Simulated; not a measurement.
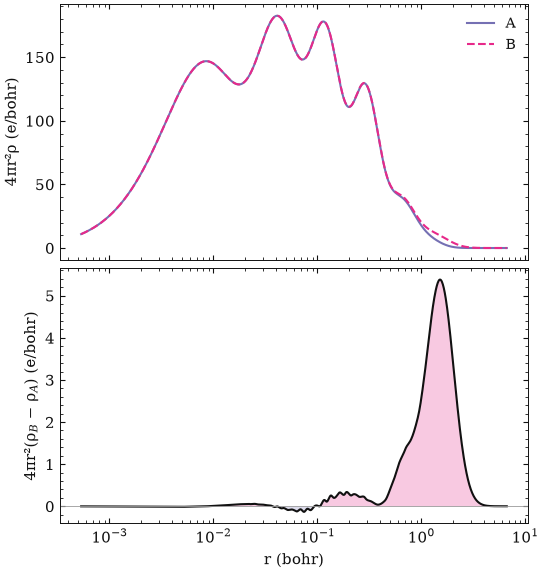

Two charge states of plutonium were computed: Pu¹²⁺ in [Xe] 4f14 5d10 6s2 6p2 (6p1/2: 1, 6p3/2: 1); Pu⁵⁺ in [Rn] 5f2 6d1 (5f5/2: 2, 6d3/2: 1). Level of theory: Dirac Kohn-Sham, relativistic LDA (MacDonald-Vosko exchange, VWN5 correlation), spin-unpolarised, spherical densities, finite nucleus. Computed with the in-house radial solver.

The plot shows both radial densities and the radial density of run B less that of run A; on the logarithmic r axis, areas aren't charges.

Q: Assign A and B and describe the change of the density.

Answer: A is Pu¹²⁺ in [Xe] 4f14 5d10 6s2 6p2 (6p1/2: 1, 6p3/2: 1); B is Pu⁵⁺ in [Rn] 5f2 6d1 (5f5/2: 2, 6d3/2: 1). B holds 7.0 electrons more than A where the difference is positive (most at r = 1.5 bohr) and hardly less anywhere, a net change of +7. The energy of B less that of A is −850.4 eV.

Of two timed runs behind this, the shorter needed 0.18 s of wall time and the longer 0.2 s, on one thread (processor not recorded).
